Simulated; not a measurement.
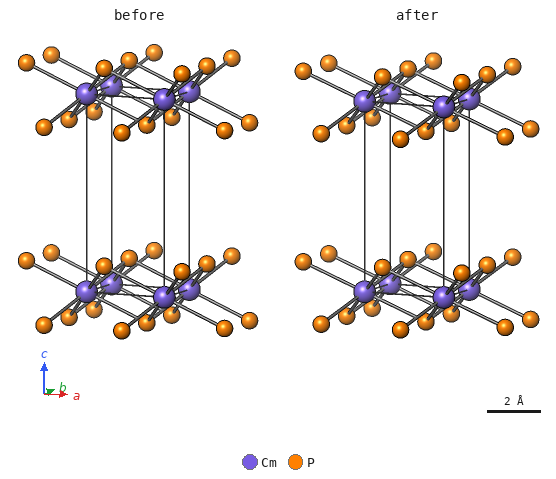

The structure of crystalline CmP2 (built on the CdI2 type) before (left) and after (right) a relaxation, at one scale.

A ball-and-stick model of the cell of the calculation, seen from a free direction.

Case: volume × 0.980.

The calculation used DFT LDA, scalar-relativistic, plane waves, PAW. Settings: plane-wave cutoff 420 eV; k-point mesh 8 × 8 × 4; occupations gaussian; smearing width 0.05 eV; collinear spin; cell relaxed at fixed volume; force threshold 0.01 eV/Å; at most 40 steps.

**Summarise the run.**

The energy falls by 11.4 meV per cell of the calculation in 4 accepted moves (5 points after the start). Largest force component: 0.1 eV/Å at the start, 0.0013 eV/Å at the end. The pressure goes from 0.68 to −0.31 GPa. At 1 point the geometry stayed and the basis and grid were re-selected for the new cell (energy shift of 0.2 meV per cell of the calculation at most each time). The atoms keep their places relative to the cell (all moves are under 0.005 Å). The drawn cell changes at constant volume: a = b 4.053 → 4.131 Å (+1.9 %), c 7.508 → 7.227 Å (−3.7 %). Some distances before and after: Cm–P 2.603 → 2.625 Å. The space group stays P-3m1 (No. 164). The run may lie on a higher electronic state than the lowest, so the end point isn't shown to be the ground-state structure.

Cost: the LDA fixed-volume relaxation behind this (3 atoms in its input) needed 35 s on 4 threads of Arm Neoverse N1, with a peak memory of 0.54 GiB. Launch command: `dft run input.yaml --threads 4 --pin off --max-ram 4096MiB --backend cpu --events-out ev --progress --plain --runs-dir out`. The host was shared, and the program was a development build.
